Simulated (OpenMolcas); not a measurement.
**[NH2]− (SMILES [NH2-]) at 3 levels**

Aim: a comparison of 3 runs (B2PLYP/6-31G, PBE/6-31G, UB3LYP/6-31G) of [NH2]−. 

The calculation is run with OpenMolcas 26.06.

### 1 Starting point

[NH2]−: 3 atoms, total charge -1, spin state singlet. As SMILES, `[NH2-]`. The N1–H3 distance was set to 2.055 Å, away from the relaxed value. At this shape a bond of the SMILES string is far longer than usual.

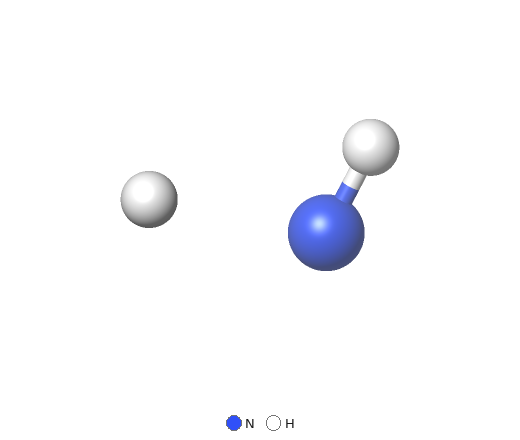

Viewed from a chosen angle; nitrogen blue, hydrogen white.

### 2 A single-point energy at B2PLYP/6-31G (run 1)

run.input reads:

```
>>> EXPORT MOLCAS_PRINT=2

&gateway
 baslib = $CurrDir
 coord
 3
 angstrom
 N        1.152089       0.192195       0.662094
 H        0.935389       1.196395       0.649394
 H       -0.467700      -0.598200      -0.324700
 basis = 6-31G
 group = NoSym

&seward
 gridinput
 Grid=UltraFine
 End of Grid

&scf
 charge = -1
 ksdft = B2PLYP_SCF
 thresholds = 1e-10 1e-07 1e-07 1e-05
 prorbitals = 1 1

&mbpt2
 frozen = 1
```

The basis set 6-31G is read from a file made from the Basis Set Exchange's data (not shown).

Command:

```
$ export MOLCAS_MEM=1860
$ pymolcas run.input > run.log
```

The program printed:

```text
--- Start Module: gateway ---
[...]
--- Stop Module: gateway /rc=_RC_ALL_IS_WELL_ ---
[...]
      Basis functions           13
[...]
--- Start Module: scf ---
[...]
       Convergence after  16 Iterations
[...]
::    Total KS-DFT energy                             -55.5811654530
[...]
      Total spin, S                                     0.0000000000
[...]
      Total electronic charge=   10.000000
      Total            charge=   -1.000000
[...]
      Dipole Moment (debye):
      Origin of the operator (angstrom)=    1.0365    0.2056    0.5992
                   X=  2.2147E+00               Y=  2.7509E+00               Z=  1.5288E+00           Total=  3.8483E+00
      Center of Charge (angstrom)
[...]
--- Stop Module: scf /rc=_RC_ALL_IS_WELL_ ---
[...]
--- Start Module: mbpt2 ---
[...]
 ###    WARNING: MP2 implementation intended for RHF references only         ###
 ###############################################################################
MBPT2 WARNING: Reference function according to RunFile:KS-DFT
I'll assume you know what you're doing and continue
WARNING!
Default frozen orbitals as non valence orbitals is overwritten by user input.
Default values:   1
[...]
       Reference weight ( Cref**2 )         =        0.88133
::    Total MBPT2 energy                              -55.7469793239
[...]
      Total MBPT2 calculations                           0.04      0.04
--- Stop Module: mbpt2 /rc=_RC_ALL_IS_WELL_ ---
[...]
```

Wall time 3.9 s (1 thread of Intel Xeon Platinum 8488C (Sapphire Rapids), shared host); peak memory 0.37 GiB.

### 3 The energy at PBE/6-31G (run 2)

run.input reads:

```
&GATEWAY
 BasLib=$CurrDir
 Coord
 3
 angstrom
 N        1.152089       0.192195       0.662094
 H        0.935389       1.196395       0.649394
 H       -0.467700      -0.598200      -0.324700
 Basis=6-31G
 Group=NoSym

&SEWARD
 GridInput
 Grid=UltraFine
 End of Grid

&SCF
 Charge=-1
 KSDFT=PBE
 Thresholds=1e-10 1e-07 1e-07 1e-05
 PrOrbitals=1 1
```

The basis set 6-31G is read from a file made from the Basis Set Exchange's data (not shown).

Command:

```
$ export MOLCAS_MEM=1860
$ pymolcas run.input > run.log
```

The program printed:

```text
--- Start Module: gateway ---
[...]
--- Stop Module: gateway /rc=_RC_ALL_IS_WELL_ ---
--- Start Module: seward ---
[...]
      Basis functions           13
--- Stop Module: seward /rc=_RC_ALL_IS_WELL_ ---
--- Start Module: scf ---
[...]
       Convergence after  19 Iterations
[...]
::    Total KS-DFT energy                             -55.6440814516
[...]
      Total spin, S                                     0.0000000000
[...]
      Total electronic charge=   10.000000
      Total            charge=   -1.000000
[...]
      Dipole Moment (debye):
      Origin of the operator (angstrom)=    1.0365    0.2056    0.5992
                   X=  1.5992E+00               Y=  2.2218E+00               Z=  1.1292E+00           Total=  2.9613E+00
      Center of Charge (angstrom)
[...]
--- Stop Module: scf /rc=_RC_ALL_IS_WELL_ ---
[...]
```

Wall time 3.9 s (1 thread of Intel Xeon Platinum 8488C (Sapphire Rapids), shared host); peak memory 0.37 GiB.

### 4 A single-point energy at UB3LYP/6-31G (run 3)

run.input reads:

```
&GATEWAY
  BasLib
  $CurrDir
  Coord
  3
  angstrom
  N        1.152089       0.192195       0.662094
  H        0.935389       1.196395       0.649394
  H       -0.467700      -0.598200      -0.324700
  Basis
  6-31G
  Group
  NoSym

&SEWARD
  GridInput
  Grid=UltraFine
  End of Grid

&SCF
  UHF
  Charge
  -1
  KSDFT
  B3LYP
  Thresholds
  1e-10 1e-07 1e-07 1e-05
  Scramble
  0.25
  PrOrbitals
  1 1
```

The basis set 6-31G is read from a file made from the Basis Set Exchange's data (not shown).

Command:

```
$ export MOLCAS_MEM=1860
$ pymolcas run.input > run.log
```

The program printed:

```text
--- Start Module: gateway ---
[...]
--- Stop Module: gateway /rc=_RC_ALL_IS_WELL_ ---
--- Start Module: seward ---
[...]
      Basis functions           13
--- Stop Module: seward /rc=_RC_ALL_IS_WELL_ ---
--- Start Module: scf ---
[...]
       Convergence after  25 Iterations
[...]
::    Total KS-DFT energy                             -55.7167995668
[...]
      Total spin, S                                    -0.0000000000
[...]
      Total electronic charge=   10.000000
      Total            charge=   -1.000000
[...]
      Dipole Moment (debye):
      Origin of the operator (angstrom)=    1.0365    0.2056    0.5992
                   X=  1.8505E+00               Y=  2.4181E+00               Z=  1.2902E+00           Total=  3.3070E+00
      Center of Charge (angstrom)
[...]
--- Stop Module: scf /rc=_RC_ALL_IS_WELL_ ---
[...]
```

It took 7.8 s on 1 thread of Intel Xeon Platinum 8488C (Sapphire Rapids), shared host; peak memory 0.37 GiB.

### 5 The series

| run | level | frozen core orbitals | scramble | energy (Eh) | HOMO energy (eV) | LUMO energy (eV) | HOMO–LUMO gap (eV) | wall time |
| --- | --- | --- | --- | --- | --- | --- | --- | --- |
| 1 | B2PLYP/6-31G | 1 | – | -55.625935 | 0.37 | 7.35 | 6.98 | 3.9 s |
| 2 | PBE/6-31G | – | – | -55.644081 | 4.40 | 4.77 | 0.37 | 3.9 s |
| 3 | UB3LYP/6-31G | – | 0.25 | -55.716800 | 2.71 | 5.59 | 2.88 | 7.8 s |

### 6 Summary of results

| quantity | value |
| --- | --- |
| run 3: total energy | -55.71680 Eh |
| run 3: HOMO energy | 2.71 eV |
| run 3: LUMO energy | 5.59 eV |
| run 3: HOMO–LUMO gap (to an unbound level, set by the basis) | 2.88 eV |

In words: The HOMO–LUMO gap runs from 0.37 eV (PBE/6-31G) to 6.98 eV (B2PLYP/6-31G). The empty levels of an anion lie above zero and hang on the basis. A double hybrid's value is that of its SCF part. For B2PLYP the log adds the whole second-order term; the table takes 0.27 of it, as the functional is defined. Totals of different functionals can't be ranked against each other. In runs 1, 2, 3 the HOMO lies above zero, so the outermost electron may be held by the basis alone. All runs together took 16 s, the longest 7.8 s.
